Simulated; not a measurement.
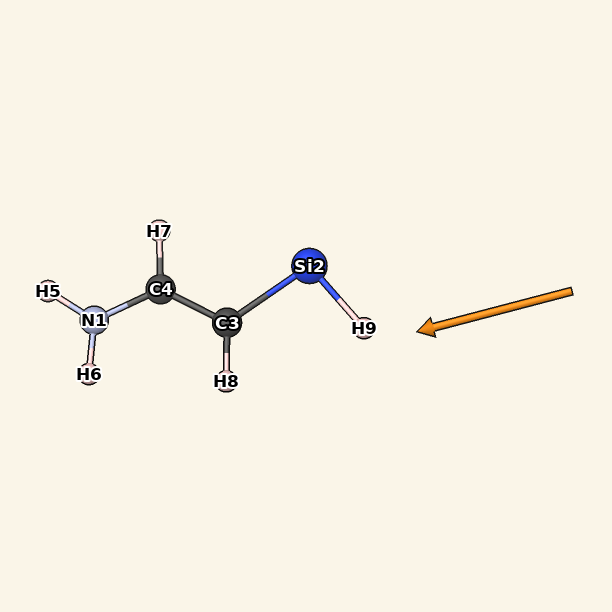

The arrow beside the molecule shows the direction of the dipole moment, from the negative to the positive end (its length means nothing). Computed geometry: PBE-D4/def2-SVP optimisation. No frequency run is at hand to confirm it as a minimum. Level of theory: RKS PBE-D4/def2-SVP.

How large is the dipole moment?

5.68 D; it points from the side of H9 to the side of H5 (the outermost atoms at the two ends).

The run behind this (9 atoms in its input) took 30 s of wall time on 2 threads of Arm Neoverse V1. The host was shared with other jobs. The program was a development build.
